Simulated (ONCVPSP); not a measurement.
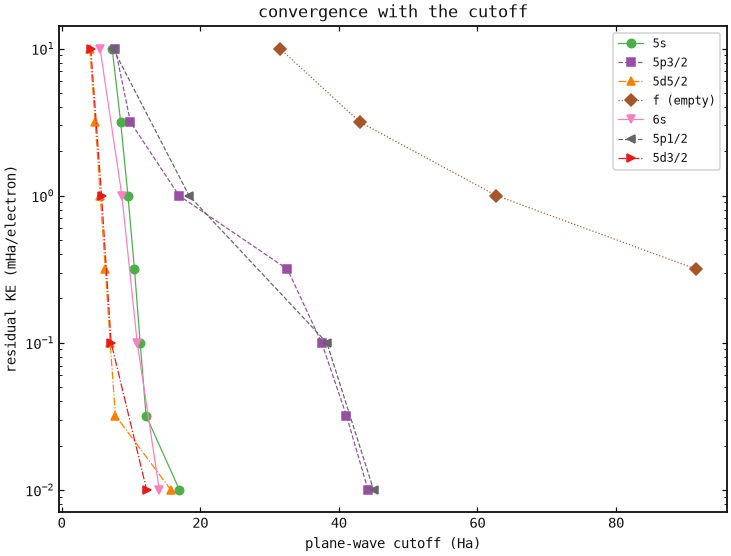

Residual kinetic energy of the pseudo-waves (the first of each channel, and further valence shells) beyond the plane-wave cutoff, as the generator prints it.

- Cutoffs for 1 mHa per electron: f (empty): 63 Ha; 5p1/2: 18 Ha; 5p3/2: 17 Ha; 5s: 9.6 Ha; 6s: 8.7 Ha; 5d3/2: 5.8 Ha; 5d5/2: 5.6 Ha.
- Hardest wave at 1 mHa per electron: f (empty), with rc = 2.65 bohr and qcut = 3.6 1/bohr. The optimisation minimises, but can't always remove, the kinetic energy above qcut²/2 = 6.5 Ha, and a larger rc would as a rule soften the wave at some cost in transferability.
- Cutoffs for the occupied states: 18 Ha for 1 mHa and 38 Ha for 0.1 mHa per electron. The first is set by 5p1/2.

**Run report: La, pseudopotential generation (part 1 of 2)**

Lanthanum (La, Z = 57), core [Kr] 4d10, reference valence 5s2 5p6 5d1 6s2, valence charge 11. Computed at this level: ONCV potential, PBE, fully relativistic, made with ONCVPSP 4.0.1.

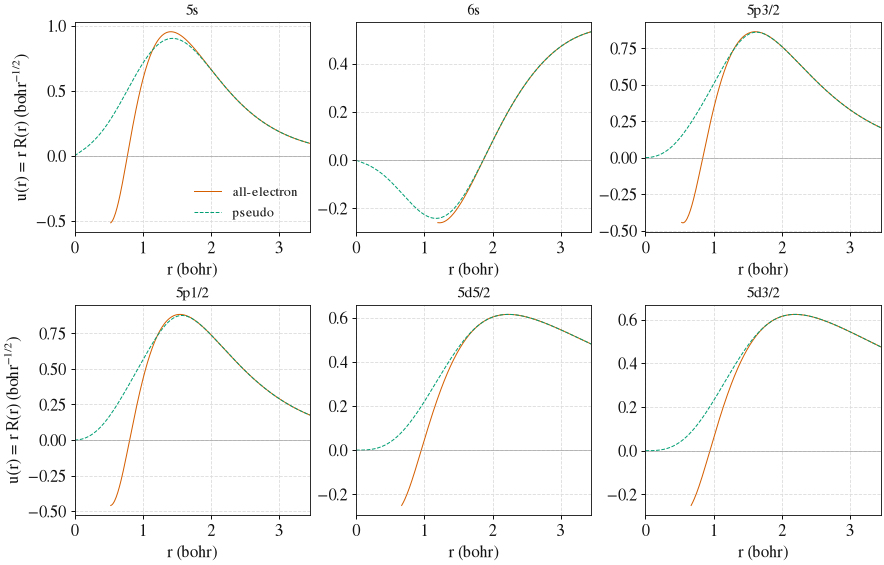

Pseudo-waves (dashed) against the all-electron radial functions (solid). The innermost oscillations of some all-electron curves aren't drawn. Reference configuration 5s2 5p6 5d1 6s2.

- Matching radii: 5s at 2.25 bohr; 6s at 2.25 bohr; 5p3/2 at 1.90 bohr; 5p1/2 at 1.90 bohr; 5d5/2 at 2.60 bohr; 5d3/2 at 2.60 bohr. The curves merge smoothly, so the plot gives these only roughly.
- Nodes of the pseudo-waves: 5s has no node; 6s has a node at about 1.9 bohr; 5p3/2 has no node; 5p1/2 has no node; 5d5/2 has no node; 5d3/2 has no node. A node in 6s is expected, since a lower shell of the same l is also in the valence and the two must stay orthogonal.
- Cutoffs needed: 18 Ha (loose) and 38 Ha (tight), as the cutoffs at which the residual kinetic energy of the hardest occupied pseudo-wave falls to 1 and 0.1 mHa per electron.

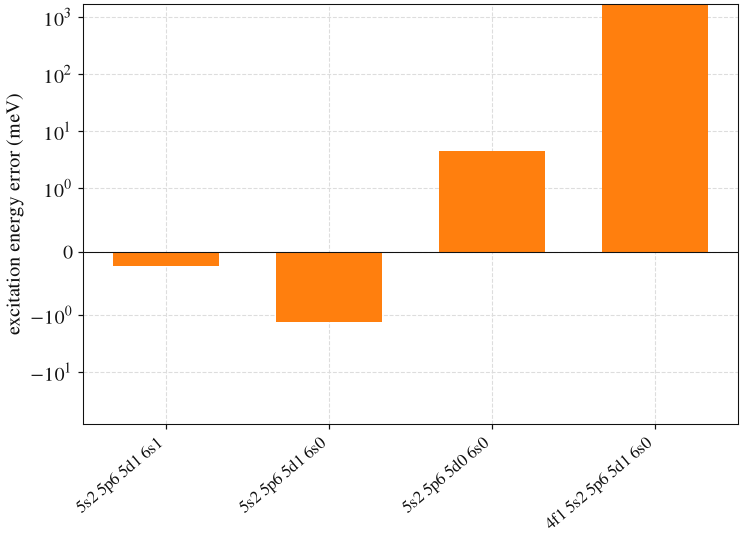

Errors, all-electron minus pseudo, of the energies of valence configurations relative to the unpolarised reference 5s2 5p6 5d1 6s2.

- Worst configuration: 4f1 5s2 5p6 5d1 6s0 (charge +1): the error is +1616 meV on an all-electron energy of +6.96 eV relative to the reference, or 23 %.
- Configurations within 10 meV and within 50 meV: 3 and 3 of 4.

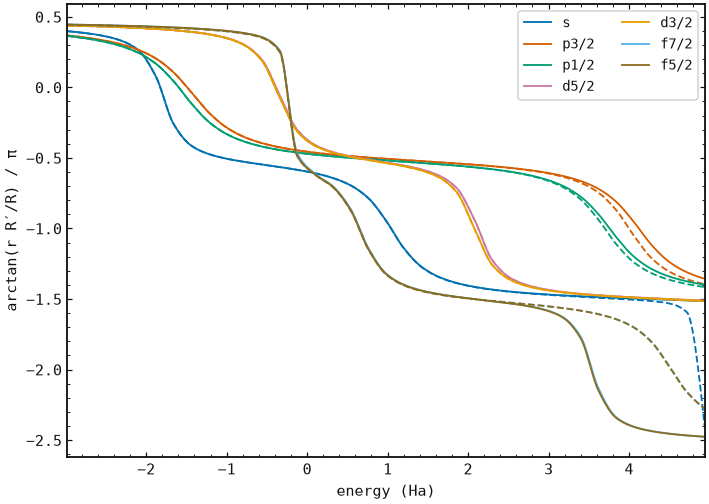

Unwrapped phase arctan(r R′/R) in units of π against energy, all-electron (solid) and pseudo (dashed); the pseudo phase is matched to the all-electron one at the reference energy. Here R(r) is the radial function. A near-vertical step is a level narrower than the spacing of the points behind the curves.

- Ghost states: Going away from the reference energies, the phases part by more than π/2 in: s at about 4.9 Ha (above its reference energy, pseudo phase lower, at the flagged ghost); f7/2 at about 3.6 Ha (above its reference energy, pseudo phase higher); f5/2 at about 3.6 Ha (above its reference energy, pseudo phase higher). Such a step is either a state that only one of the two atoms has or an ordinary level shifted in energy. The separate test gives: no bound ghost flagged; GHOST(+) flagged for s at 131.3 eV.
- Range over which the phases agree within 0.05 rad: s: up to about 4.3 Ha; p3/2: up to about 3.5 Ha; p1/2: up to about 3.3 Ha; d5/2: over the whole range drawn; d3/2: over the whole range drawn; f7/2: up to about 2.8 Ha; f5/2: up to about 2.8 Ha.

These pictures come from the run below.

Input:
```
# ATOM AND REFERENCE CONFIGURATION
# atsym  z   nc   nv     iexc    psfile
  La 57.00    9    4        4      upf
#
#   n    l    f
    1    0    2.00
    2    0    2.00
    2    1    6.00
    3    0    2.00
    3    1    6.00
    3    2   10.00
    4    0    2.00
    4    1    6.00
    4    2   10.00
    5    0    2.00
    5    1    6.00
    5    2    1.00
    6    0    2.00
#
# PSEUDOPOTENTIAL AND OPTIMIZATION
# lmax
    3
#
#   l,   rc,      ep,       ncon, nbas, qcut
    0    2.25    0.00    4    7    5.00
    1    1.90    0.00    4    7    4.60
    2    2.60    0.00    5    8    3.90
    3    2.65    0.44    3    7    3.60
#
# LOCAL POTENTIAL
# lloc, lpopt,  rc(5),   dvloc0
    4    3    1.90    0.00
#
# VANDERBILT-KLEINMAN-BYLANDER PROJECTORs
# l, nproj, debl
    0    2    2.60
    1    2    1.70
    2    2    2.60
    3    2    0.80
#
# MODEL CORE CHARGE
# icmod, fcfact, rcfact
    0    0.00    0.00
#
# LOG DERIVATIVE ANALYSIS
# epsh1, epsh2, depsh
   -3.00    5.00    0.02
#
# OUTPUT GRID
# rlmax, drl
    6.00    0.01
#
# TEST CONFIGURATIONS
# ncnf
    4
# nvcnf
#   n    l    f
    4
    5    0    2.00
    5    1    6.00
    5    2    1.00
    6    0    1.00
#
    4
    5    0    2.00
    5    1    6.00
    5    2    1.00
    6    0    0.00
#
    4
    5    0    2.00
    5    1    6.00
    5    2    0.00
    6    0    0.00
#
    5
    5    0    2.00
    5    1    6.00
    5    2    1.00
    6    0    0.00
    4    3    1.00
#
```

Command:
```bash
oncvpspr.x < La.dat > La.out
```

Output (extracts):
```
ONCVPSP  (Optimized Norm-Conservinng Vanderbilt PSeudopotential)
relativistic version 4.0.1

#   n    l    f        energy (Ha)
    1    0    2.00    -1.4229250D+03
    2    0    2.00    -2.2642219D+02
    2    1    6.00    -1.9834626D+02    -2.1352863D+02
    3    0    2.00    -4.8429702D+01
    3    1    6.00    -4.0037435D+01    -4.2996511D+01
    3    2   10.00    -2.9893017D+01    -3.0526026D+01
    4    0    2.00    -9.7804238D+00
    4    1    6.00    -7.1521559D+00    -7.7815577D+00
    4    2   10.00    -3.7673129D+00    -3.8765740D+00
    5    0    2.00    -1.4287179D+00
    5    1    6.00    -7.9478463D-01    -8.8693013D-01
    5    2    1.00    -1.1076073D-01    -1.1766174D-01
    6    0    2.00    -1.3521441D-01

Reference configufation results
  iterations    25
  all-electron total energy (Ha)   -8.49750716D+03

Begin loop to  construct optimized pseudo wave functions
and semi-local pseudopoentials for all angular momenta

Calculating optimized projector #   1

 for l=   0

    Fraction of norm inside rc  0.907034
    Optimizing pswf for qcut=   5.00 a_B^-1,  ecut=  12.49 Ha
    Residual kinetic energy error=  2.13D-05 Ha

    Energy error per electron        Cutoff
         Ha          eV             Ha
         0.01000     0.27211        7.30
         0.00100     0.02721        9.57
         0.00010     0.00272       11.34
         0.00001     0.00027       17.00

Calculating optimized projector #   2

 for l=   0

    Fraction of norm inside rc  0.051295
    Optimizing pswf for qcut=   5.00 a_B^-1,  ecut=  12.49 Ha
    Residual kinetic energy error=  1.56D-05 Ha

    Energy error per electron        Cutoff
         Ha          eV             Ha
         0.01000     0.27211        5.55
         0.00100     0.02721        8.70
         0.00010     0.00272       10.91
         0.00001     0.00027       14.10

   Wellstate for l =  1  n =  6 kap= -2
     eigenvalue =   0.9052
     asymptotic potential =   1.4052
     half-point radius =  2.9839

Calculating optimized projector #   1

 for l=   1

    Fraction of norm inside rc  0.590704
    Optimizing pswf for qcut=   4.60 a_B^-1,  ecut=  10.59 Ha
    Residual kinetic energy error=  2.25D-03 Ha

    Energy error per electron        Cutoff
         Ha          eV             Ha
         0.01000     0.27211        7.74
         0.00100     0.02721       16.95
         0.00010     0.00272       37.53
         0.00001     0.00027       44.22

Calculating optimized projector #   2

 for l=   1

    Fraction of norm inside rc  0.182651
    Optimizing pswf for qcut=   4.60 a_B^-1,  ecut=  10.59 Ha
    Residual kinetic energy error=  3.32D-03 Ha

    Energy error per electron        Cutoff
         Ha          eV             Ha
         0.01000     0.27211        8.77
         0.00100     0.02721       12.87
         0.00010     0.00272       33.44
         0.00001     0.00027       46.29

   Wellstate for l =  1  n =  6 kap=  1
     eigenvalue =   0.8131

Calculating optimized projector #   1

 for l=   1

    Fraction of norm inside rc  0.643206
    Optimizing pswf for qcut=   4.60 a_B^-1,  ecut=  10.59 Ha
    Residual kinetic energy error=  2.45D-03 Ha

    Energy error per electron        Cutoff
         Ha          eV             Ha
         0.01000     0.27211        7.42
         0.00100     0.02721       18.39
         0.00010     0.00272       38.27
         0.00001     0.00027       45.02

Calculating optimized projector #   2

 for l=   1

    Fraction of norm inside rc  0.182116
    Optimizing pswf for qcut=   4.60 a_B^-1,  ecut=  10.59 Ha
    Residual kinetic energy error=  3.72D-03 Ha

    Energy error per electron        Cutoff
         Ha          eV             Ha
         0.01000     0.27211        8.73
         0.00100     0.02721       13.84
         0.00010     0.00272       35.51
         0.00001     0.00027       43.50

   Wellstate for l =  2  n =  8 kap= -3
     eigenvalue =   2.4892
     asymptotic potential =   2.9892
     half-point radius =  5.1871

Calculating optimized projector #   1

 for l=   2

    Fraction of norm inside rc  0.447548
    Optimizing pswf for qcut=   3.90 a_B^-1,  ecut=   7.59 Ha
    Residual kinetic energy error=  3.23D-05 Ha

    Energy error per electron        Cutoff
         Ha          eV             Ha
         0.01000     0.27211        4.05
         0.00100     0.02721        5.57
         0.00010     0.00272        7.01
         0.00001     0.00027       15.76

Calculating optimized projector #   2

 for l=   2

    Fraction of norm inside rc  0.149222
    Optimizing pswf for qcut=   3.90 a_B^-1,  ecut=   7.59 Ha
    Residual kinetic energy error=  9.79D-04 Ha

    Energy error per electron        Cutoff
         Ha          eV             Ha
         0.01000     0.27211        5.95
         0.00100     0.02721        7.60
         0.00010     0.00272       12.52
         0.00001     0.00027       21.20

   Wellstate for l =  2  n =  8 kap=  2
     eigenvalue =   2.4823

Calculating optimized projector #   1

 for l=   2

    Fraction of norm inside rc  0.467342
    Optimizing pswf for qcut=   3.90 a_B^-1,  ecut=   7.59 Ha
    Residual kinetic energy error=  4.22D-05 Ha

    Energy error per electron        Cutoff
         Ha          eV             Ha
         0.01000     0.27211        4.21
         0.00100     0.02721        5.77
         0.00010     0.00272        7.15
         0.00001     0.00027       12.27

Calculating optimized projector #   2

 for l=   2

    Fraction of norm inside rc  0.151480
    Optimizing pswf for qcut=   3.90 a_B^-1,  ecut=   7.59 Ha
    Residual kinetic energy error=  1.30D-03 Ha

    Energy error per electron        Cutoff
         Ha          eV             Ha
         0.01000     0.27211        6.07
         0.00100     0.02721        7.82
         0.00010     0.00272       12.70
         0.00001     0.00027       20.58

WARNING wellstate: localized bound state found for n= 4 l= 3
WARNING this state with energy -0.15529208
WARNING will be used for the first projector

   Wellstate for l =  3  n =  6 kap= -4
     eigenvalue =   0.6447
     asymptotic potential =   1.1447
     half-point radius =  7.6929

Calculating optimized projector #   1

 for l=   3

    Fraction of norm inside rc  0.959310
    Optimizing pswf for qcut=   3.61 a_B^-1,  ecut=   6.50 Ha
    Residual kinetic energy error=  2.49D-01 Ha

    Energy error per electron        Cutoff
         Ha          eV             Ha
         0.01000     0.27211       31.50
         0.00100     0.02721       62.74

Calculating optimized projector #   2

 for l=   3

    Fraction of norm inside rc  0.128040
    Optimizing pswf for qcut=   3.61 a_B^-1,  ecut=   6.50 Ha
    Residual kinetic energy error=  2.00D-01 Ha

    Energy error per electron        Cutoff
         Ha          eV             Ha
         0.01000     0.27211       16.83
         0.00100     0.02721       38.53
         0.00010     0.00272       55.08

   Wellstate for l =  3  n =  4 kap=  3
     eigenvalue =   0.4400

   Wellstate for l =  3  n =  6 kap=  3
     eigenvalue =   0.6346

Calculating optimized projector #   1

 for l=   3

    Fraction of norm inside rc  0.961674
    Optimizing pswf for qcut=   3.61 a_B^-1,  ecut=   6.50 Ha
    Residual kinetic energy error=  2.53D-01 Ha

    Energy error per electron        Cutoff
         Ha          eV             Ha
         0.01000     0.27211       31.56
         0.00100     0.02721       63.04

Calculating optimized projector #   2

 for l=   3

    Fraction of norm inside rc  0.128936
    Optimizing pswf for qcut=   3.61 a_B^-1,  ecut=   6.50 Ha
    Residual kinetic energy error=  2.03D-01 Ha

    Energy error per electron        Cutoff
         Ha          eV             Ha
         0.01000     0.27211       16.98
         0.00100     0.02721       38.68
         0.00010     0.00272       56.95

Construct Vanderbilt / Kleinmman-Bylander projectors

B matrix Hermiticity error, ll=  0  kap= -1
   1   2    8.6016D-05

  Orthonormal projector coefficients  5.1687E+00  6.8521E-01

B matrix Hermiticity error, ll=  1  kap= -2
   1   2    2.1251D-04

  Orthonormal projector coefficients  3.9773E+00  8.5207E-01

B matrix Hermiticity error, ll=  1  kap=  1
   1   2    2.2983D-04

  Orthonormal projector coefficients  4.0039E+00  1.0028E+00

B matrix Hermiticity error, ll=  2  kap= -3
   1   2    1.0703D-04

  Orthonormal projector coefficients  1.9354E+00  4.0538E-01

B matrix Hermiticity error, ll=  2  kap=  2
   1   2    1.0948D-04

  Orthonormal projector coefficients  1.8963E+00  3.9791E-01

B matrix Hermiticity error, ll=  3  kap= -4
   1   2   -6.7746D-05

  Orthonormal projector coefficients -6.7080E+00 -2.9523E+00

B matrix Hermiticity error, ll=  3  kap=  3
   1   2   -6.8711D-05

  Orthonormal projector coefficients -6.7219E+00 -2.9671E+00

 Orthonormal scalar projector coefficients, l =  1
  3.9650E+00  9.1112E-01  1.1141E-02  1.1545E-03

 Orthonormal spin-orbit projector coefficients, l =  1
 -4.6708E-01  3.0156E-01  6.7038E-02 -1.9685E-02

 Orthonormal scalar projector coefficients, l =  2
  1.9193E+00  4.0255E-01  2.4192E-04  6.4117E-06

 Orthonormal spin-orbit projector coefficients, l =  2
  2.9271E-02 -1.7126E-02  6.6092E-03 -1.6077E-04

 Orthonormal scalar projector coefficients, l =  3
 -6.7139E+00 -2.9586E+00 -8.6867E-06 -1.6707E-06

 Orthonormal spin-orbit projector coefficients, l =  3
  6.6936E-03  4.6900E-03 -2.8449E-03 -3.5867E-04

Pseudoatom total energy  -31.543585

Diagnostic tests using Vanderbilt-Kleinman-Bylander pseudopotentials
  relativistic with J = L +/- 1/2 projectors

   l  kap   rcore       rmatch      e in        delta e    norm test   slope test

   0  -1   2.2630231   2.3317334  -1.4287179  -0.0000001   1.0000970   1.0000967
   0  -1   2.2630231   2.3317334  -0.1352144   0.0000015   1.0000284   1.0000242

   1  -2   1.9026002   1.9603673  -0.7947846  -0.0000074   1.0000741   1.0000989
   1   1   1.9026002   1.9603673  -0.8869301  -0.0000007   1.0000818   1.0000848
   1  -2   1.9026002   1.9603673   0.9052154   0.0000020   1.0002775   1.0002775
   1   1   1.9026002   1.9603673   0.8514341   0.0000042   1.0002864   1.0002864

   2  -3   2.6124051   2.6917234  -0.1107607  -0.0000007   1.0000202   1.0000348
   2   2   2.6124051   2.6917234  -0.1176617   0.0000019   1.0000237   1.0000106
   2  -3   2.6124051   2.6917234   2.4892393   0.0000388   1.0001392   1.0001392
   2   2   2.6124051   2.6917234   2.4827362   0.0000391   1.0001382   1.0001382

   3  -4   2.6597111   2.7404657  -0.1552921  -0.0003188   0.9977047   0.9971584
   3   3   2.6597111   2.7404657  -0.1654192  -0.0003144   0.9976508   0.9971177
   3  -4   2.6597111   2.7404657   0.6447079  -0.0006450   1.0010163   1.0010163
   3   3   2.6597111   2.7404657   0.6437235  -0.0006633   1.0010003   1.0010003

Diagnostic tests using Vanderbilt-Kleinman-Bylander pseudopotentials
  relativistic with scalar and spin-orbit non-local projectors

   l  kap   rcore       rmatch      e in        delta e    norm test   slope test

   0  -1   2.2630231   2.3317334  -1.4287179  -0.0000001   1.0000970   1.0000967
   0  -1   2.2630231   2.3317334  -0.1352144   0.0000015   1.0000284   1.0000242

   1  -2   1.9026002   1.9603673  -0.7947846  -0.0001682   1.0000799   0.9997272
   1   1   1.9026002   1.9603673  -0.8869301  -0.0001729   1.0000952   0.9997938
   1  -2   1.9026002   1.9603673   0.9052154  -0.0002092   1.0002355   1.0002355
   1   1   1.9026002   1.9603673   0.8514341  -0.0001772   1.0002359   1.0002359

   2  -3   2.6124051   2.6917234  -0.1107607  -0.0000214   0.9999987   0.9996836
   2   2   2.6124051   2.6917234  -0.1176617  -0.0000196   1.0000053   0.9996960
   2  -3   2.6124051   2.6917234   2.4892393   0.0000379   1.0001425   1.0001425
   2   2   2.6124051   2.6917234   2.4827362   0.0000378   1.0001421   1.0001421

   3  -4   2.6597111   2.7404657  -0.1552921  -0.0003179   0.9977041   0.9971593
   3   3   2.6597111   2.7404657  -0.1654192  -0.0003135   0.9976502   0.9971186
   3  -4   2.6597111   2.7404657   0.6447079  -0.0006449   1.0010164   1.0010164
   3   3   2.6597111   2.7404657   0.6437235  -0.0006632   1.0010004   1.0010004

Ghost test for J = L + 1/2

 Testing for bound ghosts
   n   l    E NL Schr. Eq   E Basis Diag.   E Cutoff

   1   0       -1.428718       -1.428717     37.09
   2   0       -0.135213       -0.100466     37.09

   2   1       -0.794792       -0.794494     61.38

   3   2       -0.110761       -0.107720     50.38

   4   3       -0.155611       -0.152413     42.04

 Testing for highly-localized positive-energy ghosts
       l    <radius>/rc     E Basis Diag.   E Cutoff

       0        0.760776        4.826413     37.09  WARNING - GHOST(+)

Ghost test for J = L - 1/2

 Testing for bound ghosts
   n   l    E NL Schr. Eq   E Basis Diag.   E Cutoff

   1   0       -1.428718       -1.428717     37.09
   2   0       -0.135213       -0.100466     37.09
```

(Continued in part 2.) Outcome of the run: generated.

The ONCVPSP run behind this needed 7 s of wall time on one thread (processor not recorded).
